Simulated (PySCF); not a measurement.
**C₁₀H₅NO₅W: geometry relaxation**

System: C₁₀H₅NO₅W (W(py)(CO)5), SMILES [O+]#[C-]->[W](<-[C-]#[O+])(<-[C-]#[O+])(<-[C-]#[O+])(<-[C-]#[O+])<-[n]1ccccc1.
Method: PBE0-D3(BJ)/def2-SVP geometry optimisation, gas phase (PySCF 2.14.0).

It belongs to a series of runs on one base structure; here: one ligand: CO to py.

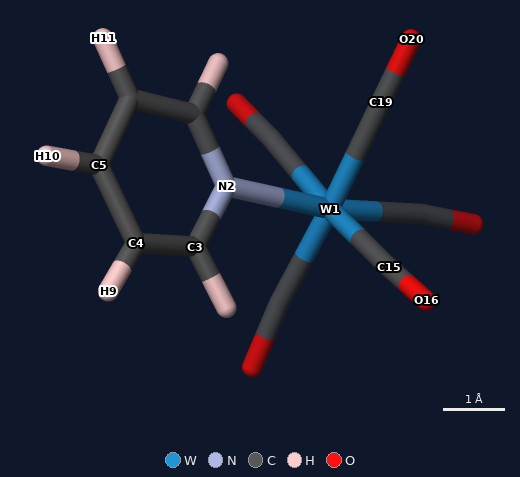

*The starting structure (stick view, seen at a tilt; atoms are numbered from 1 in the order of the input). Sticks mark near contacts.*

Bond lengths as drawn: C–C 1.38 to 1.42 Å, C–H 1.05 to 1.14 Å, C–N 1.29 to 1.32 Å, C–O 1.09 to 1.20 Å, C–W 1.93 to 2.06 Å and N–W 2.22 Å.

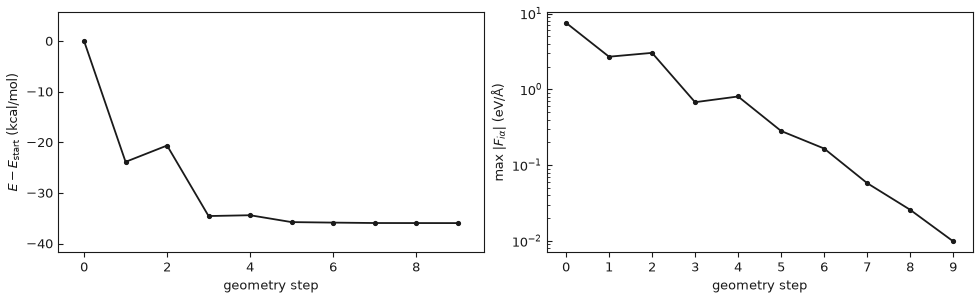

*Progress of the relaxation, step by step (steps are counted from 0).*

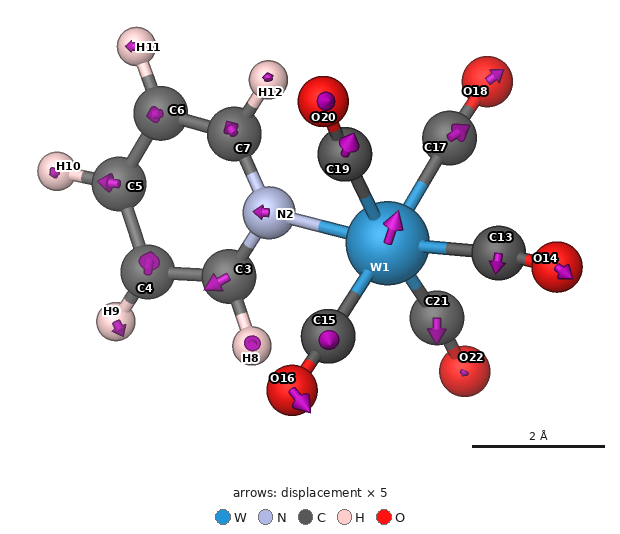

*The starting structure with the displacements as pink arrows, magnified 5 times (ball-and-stick view, seen at a tilt). The two geometries are laid on each other by the best rigid fit.*

The largest moves after the best rigid fit, 0.11 Å, are those of W1 and C4. By element the largest moves are W 0.11 Å, C 0.11 Å, O 0.11 Å, H 0.06 Å, N 0.05 Å. Distances before and after: W1–C15 1.926 → 2.060 Å, W1–N2 2.222 → 2.298 Å, C13–O14 1.094 → 1.152 Å, C21–O22 1.205 → 1.147 Å. Among the angles that change: C3–C4–H9 128.4° → 119.5°, N2–W1–C13 172.2° → 180.0°, C4–C3–H8 113.4° → 120.8°. Over 9 geometry steps the energy falls by 36.0 kcal/mol. Largest force component: 7.6 eV/Å at the start, 0.0099 eV/Å at the end. (Atoms are counted from 1 in the order of the input.)

The input that produced these results follows, with the program's output.

### Input
```
{"job": {"xc": "PBE0", "basis": "def2-SVP", "d3": "d3bj", "grid": 1, "maxiter": 40, "shake": 0.03, "kind": "geom"}, "charge": 0, "multiplicity": 1}
W      0.061360    -0.074080    -1.665320
N     -0.019740    -0.018150     0.554590
C      0.707200    -0.852080     1.227490
C      0.905830    -0.872180     2.626040
C      0.001080    -0.020120     3.321650
C     -0.805950     0.890100     2.633640
C     -0.739420     0.831260     1.258190
H      1.431850    -1.507800     0.661970
H      1.444920    -1.566510     3.197450
H      0.006520    -0.005320     4.462400
H     -1.460960     1.571900     3.173560
H     -1.373980     1.516750     0.704480
C     -0.081220     0.045700    -3.689090
O     -0.048740     0.033880    -4.782870
C      1.986090    -0.018620    -1.668660
O      3.138630     0.055980    -1.680250
C     -1.992660     0.014810    -1.690830
O     -3.166290    -0.019790    -1.715170
C     -0.001100     1.978140    -1.672570
O     -0.074100     3.162420    -1.712650
C     -0.067110    -1.994350    -1.723450
O     -0.016230    -3.196970    -1.777590
```

The first line tells a small driver script what to run in PySCF; the rest is the geometry in Å.

Run as:
```bash
OMP_NUM_THREADS=2 python <driver script> task.json out
```

### What the program printed
```
step   0  E = -880.61955090  max force = 0.146890
step   1  E = -880.65759146  max force = 0.052435
step   2  E = -880.65244563  max force = 0.058955
step   3  E = -880.67464346  max force = 0.013170
step   4  E = -880.67438846  max force = 0.015666
step   5  E = -880.67655023  max force = 0.005494
step   6  E = -880.67670729  max force = 0.003224
step   7  E = -880.67683850  max force = 0.001128
step   8  E = -880.67685178  max force = 0.000501
step   9  E = -880.67686089  max force = 0.000193
optimisation converged
```

### Trajectory as extended XYZ (Å, eV, eV/Å), 10 frames, from step=0 to step=9
```
22
Properties=species:S:1:pos:R:3:forces:R:3 step=0 energy=-23962.87854
W     0.0614   -0.0741   -1.6653   -4.5168   3.6335  -0.4209
N    -0.0197   -0.0181    0.5546   -0.2639   0.2548  -0.5396
C     0.7072   -0.8521    1.2275    4.5156  -2.8421   1.5281
C     0.9058   -0.8722    2.6260   -4.0466   2.3355  -0.8143
C     0.0011   -0.0201    3.3216    1.1762  -0.1089   1.6295
C    -0.8060    0.8901    2.6336    0.7278  -1.0671   0.3584
C    -0.7394    0.8313    1.2582   -1.7858   1.6267   0.1515
H     1.4319   -1.5078    0.6620   -1.0979   0.4573   0.1802
H     1.4449   -1.5665    3.1974    1.3108  -1.1878   0.3561
H     0.0065   -0.0053    4.4624   -0.0436  -0.0983  -1.4223
H    -1.4610    1.5719    3.1736   -0.0579   0.1225  -0.1922
H    -1.3740    1.5168    0.7045   -0.0401   0.1774  -0.3475
C    -0.0812    0.0457   -3.6891    1.0843  -0.7955   7.0505
O    -0.0487    0.0339   -4.7829   -0.2904   0.2668  -7.3035
C     1.9861   -0.0186   -1.6687    3.3273  -0.2596  -0.2235
O     3.1386    0.0560   -1.6803   -0.2024   0.0207   0.0511
C    -1.9927    0.0148   -1.6908   -3.7238  -0.6745   0.1279
O    -3.1663   -0.0198   -1.7152    3.0651   0.3519   0.0059
C    -0.0011    1.9781   -1.6726    0.2346   4.8015  -0.1204
O    -0.0741    3.1624   -1.7127    0.1242  -4.1506   0.1351
C    -0.0671   -1.9944   -1.7234    1.1335  -7.5534  -0.4378
O    -0.0162   -3.1970   -1.7776   -0.6302   4.6890   0.2477
22
Properties=species:S:1:pos:R:3:forces:R:3 step=1 energy=-23963.91367
W     0.0173   -0.0191   -1.6977   -0.6012   0.5390  -0.9012
N    -0.0226   -0.0214    0.6073   -0.0086   0.0460  -1.5441
C     0.7490   -0.9009    1.2565   -0.5790   1.4759   1.3765
C     0.7482   -0.8264    2.6481    1.3922  -2.2565   1.6492
C    -0.0041   -0.0103    3.4869    0.0456   0.3130  -2.6963
C    -0.7655    0.8402    2.6906   -1.2644   1.3040   1.2035
C    -0.7822    0.8461    1.3020    0.6488  -0.8665   0.3519
H     1.4302   -1.5671    0.7161   -0.3402   0.0733  -0.0511
H     1.3660   -1.5510    3.1778    0.4039  -0.2455  -0.1574
H     0.0386    0.0002    4.5798   -0.0386  -0.0764  -0.2374
H    -1.4092    1.5583    3.1970   -0.2011   0.2572  -0.0748
H    -1.4135    1.5463    0.7458    0.1393  -0.1261   0.0085
C    -0.0231    0.0340   -3.7401    0.2517  -0.2757   2.5476
O    -0.0192    0.0436   -4.8751   -0.1062   0.1072  -1.8014
C     2.1016   -0.0121   -1.7939    0.0804   0.1423   0.2607
O     3.2527    0.0393   -1.8475   -0.7350  -0.1181  -0.0664
C    -2.0834    0.0058   -1.6940    0.4336  -0.2194   0.0924
O    -3.2312   -0.0156   -1.7123    0.2867   0.1014  -0.0378
C    -0.0179    2.0779   -1.7083    0.0014  -0.2662   0.0310
O    -0.0978    3.2238   -1.7499    0.0768  -0.3787   0.0113
C    -0.0123   -2.0898   -1.7527    0.2416  -0.6897   0.0229
O     0.0143   -3.2470   -1.7933   -0.1276   1.1595   0.0126
22
Properties=species:S:1:pos:R:3:forces:R:3 step=2 energy=-23963.77365
W    -0.0356    0.0207   -1.6962    1.0876  -0.7504  -0.4144
N    -0.0091   -0.0023    0.6339   -0.0436   0.0731   0.8882
C     0.7629   -0.8645    1.3515    0.2496  -0.2987  -1.5567
C     0.8655   -0.9693    2.7241   -0.8918   0.8607  -1.2784
C     0.0306   -0.0253    3.2894   -0.3560   0.4299   2.8429
C    -0.8157    0.9170    2.7018    0.8400  -0.9343  -1.3633
C    -0.7878    0.8761    1.3116    0.0576  -0.0826  -0.2518
H     1.3468   -1.5248    0.7372    0.3772  -0.4367  -0.5662
H     1.5034   -1.7199    3.2449   -0.5497   0.7348  -0.3107
H     0.0367   -0.0167    4.3554   -0.1012   0.0963   1.2863
H    -1.4500    1.6266    3.2430    0.2273  -0.2340   0.0790
H    -1.3976    1.5560    0.7071    0.0804  -0.1042  -0.0333
C    -0.0127    0.0110   -3.7061   -0.3290   0.2281  -0.4154
O    -0.0296    0.0259   -4.8676    0.1307  -0.0939   0.8873
C     2.0990    0.0140   -1.7449   -0.6929   0.2632   0.2043
O     3.2463    0.0489   -1.7813   -0.4365  -0.1232  -0.0620
C    -2.1179   -0.0059   -1.7281    2.2511   0.1119   0.1034
O    -3.2508   -0.0194   -1.7762   -1.6020  -0.0402  -0.0765
C    -0.0407    2.1038   -1.7162   -0.1652  -2.8234   0.0461
O    -0.1074    3.2299   -1.7631    0.0192   2.2291  -0.0702
C    -0.0038   -2.0997   -1.7256   -0.2380   3.0316   0.1559
O     0.0036   -3.2271   -1.7514    0.0852  -2.1370  -0.0945
22
Properties=species:S:1:pos:R:3:forces:R:3 step=3 energy=-23964.37768
W    -0.0310    0.0123   -1.7061    0.6772  -0.5109   0.0515
N     0.0092   -0.0208    0.6118   -0.0464   0.0604   0.3814
C     0.7781   -0.8776    1.3123   -0.0678   0.0866  -0.2149
C     0.8233   -0.9126    2.7015   -0.1854   0.0643  -0.3384
C     0.0205   -0.0050    3.3864   -0.0372   0.0725   0.5644
C    -0.7917    0.8966    2.7003    0.3795  -0.4170  -0.4858
C    -0.7541    0.8415    1.3100   -0.1259   0.1231  -0.1636
H     1.3808   -1.5594    0.7169    0.1051  -0.1335  -0.0924
H     1.4573   -1.6548    3.2086   -0.1792   0.3040  -0.0867
H     0.0286    0.0026    4.4735   -0.0116  -0.0132   0.2393
H    -1.4376    1.6195    3.2042    0.0832  -0.0755   0.0095
H    -1.3646    1.5199    0.7090   -0.0081  -0.0016   0.0186
C    -0.0349    0.0246   -3.7028   -0.1080   0.1008  -0.0099
O    -0.0514    0.0416   -4.8560    0.0518  -0.0411   0.0659
C     2.0680    0.0165   -1.7288   -0.4593   0.1775   0.0468
O     3.2135    0.0479   -1.7589   -0.1237  -0.0861  -0.0239
C    -2.0939   -0.0097   -1.7425    0.5159   0.0424   0.0576
O    -3.2375   -0.0259   -1.7939   -0.2750  -0.0036  -0.0173
C    -0.0401    2.0775   -1.7177   -0.1952  -0.5270  -0.0340
O    -0.0968    3.2203   -1.7591    0.0941   0.2799   0.0103
C    -0.0113   -2.0781   -1.7449   -0.1185   0.6591   0.0513
O     0.0016   -3.2219   -1.7807    0.0345  -0.1610  -0.0298
22
Properties=species:S:1:pos:R:3:forces:R:3 step=4 energy=-23964.37074
W    -0.0123    0.0087   -1.6901    0.1254  -0.0472   0.0024
N    -0.0323    0.0227    0.6076    0.0195   0.0258  -0.5042
C     0.7391   -0.8397    1.2850    0.2534  -0.2894  -0.2430
C     0.8099   -0.9195    2.6687   -0.1353   0.1577  -0.0086
C     0.0281   -0.0374    3.4048    0.0242  -0.0483  -0.3691
C    -0.7676    0.8464    2.6808   -0.7061   0.8056   0.5346
C    -0.8020    0.8810    1.2932    0.6587  -0.7453   0.5637
H     1.3427   -1.5127    0.6699   -0.0244   0.0251   0.0185
H     1.4596   -1.6546    3.1431    0.0493  -0.0325  -0.0242
H     0.0390   -0.0403    4.4981   -0.0651   0.0576  -0.0722
H    -1.4021    1.5553    3.2129   -0.0565   0.0691   0.1032
H    -1.4295    1.5774    0.7325    0.0475  -0.0491   0.0258
C    -0.0049   -0.0020   -3.6884   -0.0284  -0.0307   0.1223
O    -0.0016   -0.0086   -4.8390    0.0023   0.0084  -0.1640
C     2.0488    0.0320   -1.7319   -0.0970   0.0292   0.0868
O     3.1931    0.0568   -1.7775    0.1280  -0.0240  -0.0317
C    -2.0599   -0.0055   -1.7115   -0.2891  -0.0379  -0.0398
O    -3.2073   -0.0193   -1.7552    0.1059   0.0267   0.0163
C    -0.0286    2.0564   -1.7411   -0.0654   0.2835  -0.0105
O    -0.0664    3.2029   -1.8004    0.0402  -0.1173   0.0113
C    -0.0113   -2.0490   -1.6974    0.0302  -0.1062  -0.0097
O     0.0013   -3.1961   -1.7210   -0.0173   0.0393  -0.0079
22
Properties=species:S:1:pos:R:3:forces:R:3 step=5 energy=-23964.42957
W    -0.0112    0.0037   -1.6923    0.0828  -0.0334   0.0020
N    -0.0124    0.0012    0.6053   -0.0251   0.0596  -0.2669
C     0.7593   -0.8595    1.2833    0.0387  -0.0502   0.0453
C     0.8014   -0.9047    2.6703    0.0110  -0.0039   0.0669
C     0.0152   -0.0175    3.4000    0.0448  -0.0693  -0.1616
C    -0.7849    0.8696    2.6879   -0.2400   0.2825   0.1710
C    -0.7789    0.8567    1.3001    0.2127  -0.2483   0.1367
H     1.3693   -1.5402    0.6835   -0.0320   0.0314   0.0201
H     1.4458   -1.6318    3.1634    0.0525  -0.0376   0.0216
H     0.0266   -0.0194    4.4928   -0.0197   0.0073  -0.0356
H    -1.4254    1.5858    3.2048   -0.0138   0.0209   0.0211
H    -1.3997    1.5440    0.7221    0.0104  -0.0089  -0.0039
C    -0.0185    0.0094   -3.6911   -0.0067  -0.0221   0.0557
O    -0.0232    0.0123   -4.8425   -0.0022   0.0072  -0.0764
C     2.0486    0.0276   -1.7388   -0.0513   0.0177   0.0558
O     3.1931    0.0501   -1.7888    0.0922  -0.0186  -0.0208
C    -2.0607   -0.0104   -1.7053   -0.2290  -0.0388  -0.0281
O    -3.2078   -0.0226   -1.7437    0.0681   0.0247   0.0131
C    -0.0290    2.0533   -1.7212   -0.0426   0.2021  -0.0181
O    -0.0642    3.1998   -1.7675    0.0294  -0.0522   0.0092
C    -0.0098   -2.0532   -1.7213    0.0371  -0.0360   0.0037
O     0.0023   -3.1993   -1.7579   -0.0174  -0.0341  -0.0107
22
Properties=species:S:1:pos:R:3:forces:R:3 step=6 energy=-23964.43384
W    -0.0206    0.0038   -1.7005    0.0542  -0.0674   0.0409
N     0.0042   -0.0139    0.6002   -0.0506   0.0359   0.1658
C     0.7731   -0.8643    1.2979    0.1294  -0.1162  -0.0870
C     0.8161   -0.9002    2.6868   -0.0858   0.0620  -0.0618
C     0.0184   -0.0109    3.4022    0.0178   0.0022   0.0102
C    -0.7845    0.8761    2.6893    0.0252  -0.0292  -0.0313
C    -0.7596    0.8396    1.3004   -0.0762   0.0680  -0.0111
H     1.3857   -1.5466    0.7058    0.0214  -0.0326  -0.0092
H     1.4654   -1.6212    3.1883   -0.0190   0.0318  -0.0251
H     0.0242   -0.0073    4.4944   -0.0067  -0.0004   0.0035
H    -1.4298    1.5960    3.1958    0.0073  -0.0073  -0.0066
H    -1.3777    1.5209    0.7122   -0.0118   0.0148   0.0144
C    -0.0333    0.0172   -3.6992    0.0231   0.0123   0.0001
O    -0.0428    0.0269   -4.8515    0.0021  -0.0074   0.0139
C     2.0456    0.0188   -1.7143   -0.0790   0.0495  -0.0519
O     3.1917    0.0340   -1.7488   -0.0267  -0.0266   0.0144
C    -2.0828   -0.0094   -1.7318    0.0734  -0.0119   0.0264
O    -3.2288   -0.0159   -1.7782    0.0123   0.0088   0.0002
C    -0.0398    2.0660   -1.7211   -0.0306  -0.0737  -0.0067
O    -0.0722    3.2120   -1.7614    0.0251  -0.0151   0.0021
C    -0.0135   -2.0602   -1.7398   -0.0030   0.0719   0.0062
O    -0.0029   -3.2064   -1.7838   -0.0019   0.0306  -0.0073
22
Properties=species:S:1:pos:R:3:forces:R:3 step=7 energy=-23964.43741
W    -0.0138    0.0031   -1.6936   -0.0050   0.0099  -0.0088
N    -0.0042   -0.0052    0.6037    0.0010   0.0049  -0.0402
C     0.7714   -0.8627    1.2854   -0.0282   0.0467   0.0580
C     0.8089   -0.8990    2.6735    0.0095  -0.0225  -0.0101
C     0.0112   -0.0149    3.3945   -0.0055   0.0194   0.0484
C    -0.7951    0.8766    2.6918    0.0420  -0.0527  -0.0310
C    -0.7711    0.8461    1.3036   -0.0064   0.0004  -0.0156
H     1.3842   -1.5421    0.6890   -0.0060   0.0072  -0.0001
H     1.4596   -1.6179    3.1741   -0.0034   0.0034   0.0040
H     0.0186   -0.0196    4.4867    0.0016  -0.0035  -0.0002
H    -1.4400    1.5924    3.2042    0.0030  -0.0042   0.0008
H    -1.3906    1.5292    0.7186    0.0030  -0.0008  -0.0062
C    -0.0233    0.0106   -3.6922   -0.0065  -0.0064  -0.0033
O    -0.0301    0.0157   -4.8444    0.0026   0.0002  -0.0034
C     2.0467    0.0224   -1.7322   -0.0331   0.0138   0.0152
O     3.1923    0.0352   -1.7798    0.0122  -0.0119  -0.0040
C    -2.0738   -0.0109   -1.7082   -0.0017  -0.0108  -0.0047
O    -3.2202   -0.0161   -1.7450    0.0173   0.0075   0.0040
C    -0.0298    2.0625   -1.7213   -0.0180   0.0008   0.0021
O    -0.0552    3.2087   -1.7649    0.0148  -0.0208  -0.0008
C    -0.0093   -2.0563   -1.7286    0.0110   0.0061   0.0016
O    -0.0004   -3.2027   -1.7719   -0.0042   0.0133  -0.0058
22
Properties=species:S:1:pos:R:3:forces:R:3 step=8 energy=-23964.43777
W    -0.0146    0.0018   -1.6953   -0.0019  -0.0015   0.0056
N    -0.0025   -0.0062    0.6022   -0.0023   0.0040   0.0007
C     0.7723   -0.8594    1.2899    0.0107  -0.0107  -0.0022
C     0.8092   -0.8957    2.6778    0.0146  -0.0080   0.0106
C     0.0116   -0.0117    3.3988   -0.0039   0.0001  -0.0258
C    -0.7938    0.8748    2.6894   -0.0113   0.0129   0.0158
C    -0.7706    0.8442    1.3011   -0.0086   0.0024  -0.0030
H     1.3869   -1.5392    0.6959    0.0001   0.0000  -0.0012
H     1.4610   -1.6132    3.1784    0.0048  -0.0070   0.0017
H     0.0173   -0.0138    4.4909   -0.0002   0.0002   0.0002
H    -1.4403    1.5906    3.1996   -0.0025   0.0030  -0.0015
H    -1.3910    1.5260    0.7157   -0.0013   0.0016   0.0026
C    -0.0258    0.0109   -3.6944   -0.0026   0.0042  -0.0038
O    -0.0330    0.0168   -4.8466    0.0015  -0.0015   0.0057
C     2.0441    0.0203   -1.7328    0.0041   0.0049   0.0051
O     3.1898    0.0301   -1.7801    0.0150  -0.0067  -0.0007
C    -2.0727   -0.0120   -1.7088   -0.0219  -0.0095  -0.0054
O    -3.2190   -0.0159   -1.7445   -0.0035   0.0057   0.0040
C    -0.0297    2.0589   -1.7158   -0.0078   0.0182  -0.0134
O    -0.0518    3.2051   -1.7556    0.0086   0.0100   0.0023
C    -0.0098   -2.0558   -1.7372    0.0120  -0.0027   0.0093
O    -0.0014   -3.2016   -1.7855   -0.0036  -0.0195  -0.0068
22
Properties=species:S:1:pos:R:3:forces:R:3 step=9 energy=-23964.43802
W    -0.0160    0.0037   -1.6949   -0.0049   0.0005   0.0033
N    -0.0035   -0.0046    0.6026   -0.0039   0.0066  -0.0022
C     0.7736   -0.8579    1.2879    0.0059  -0.0033   0.0003
C     0.8123   -0.8965    2.6758   -0.0004   0.0027   0.0009
C     0.0132   -0.0145    3.3979    0.0006  -0.0027  -0.0084
C    -0.7945    0.8723    2.6913   -0.0065   0.0075   0.0075
C    -0.7725    0.8441    1.3029    0.0017  -0.0085   0.0010
H     1.3882   -1.5357    0.6917    0.0003   0.0001   0.0014
H     1.4654   -1.6141    3.1749    0.0008  -0.0010   0.0001
H     0.0195   -0.0183    4.4900   -0.0001   0.0003  -0.0008
H    -1.4417    1.5861    3.2033   -0.0004   0.0006  -0.0002
H    -1.3944    1.5259    0.7189    0.0003   0.0003  -0.0007
C    -0.0259    0.0104   -3.6939    0.0046  -0.0051  -0.0021
O    -0.0321    0.0148   -4.8461    0.0001   0.0001   0.0024
C     2.0434    0.0197   -1.7262    0.0011   0.0099  -0.0082
O     3.1894    0.0268   -1.7702    0.0018  -0.0068   0.0034
C    -2.0752   -0.0096   -1.7119   -0.0016  -0.0030   0.0012
O    -3.2214   -0.0120   -1.7488   -0.0017   0.0023   0.0024
C    -0.0300    2.0620   -1.7245   -0.0061   0.0010   0.0059
O    -0.0498    3.2080   -1.7690    0.0068   0.0023  -0.0028
C    -0.0102   -2.0547   -1.7312    0.0018  -0.0018  -0.0009
O    -0.0019   -3.2009   -1.7774   -0.0002  -0.0019  -0.0038
```

### Key numbers

```csv
quantity,value
outcome,converged
total energy,−880.676861 hartree
dipole moment,7.79 D
point group,C2
hardware,"2 CPU threads, shared host"
wall time,5.1 min (CPU time 12 min)
peak memory,2.4 GiB
```

Hardware: 2 threads of Intel Xeon 6975P-C. The machine was shared with other jobs.
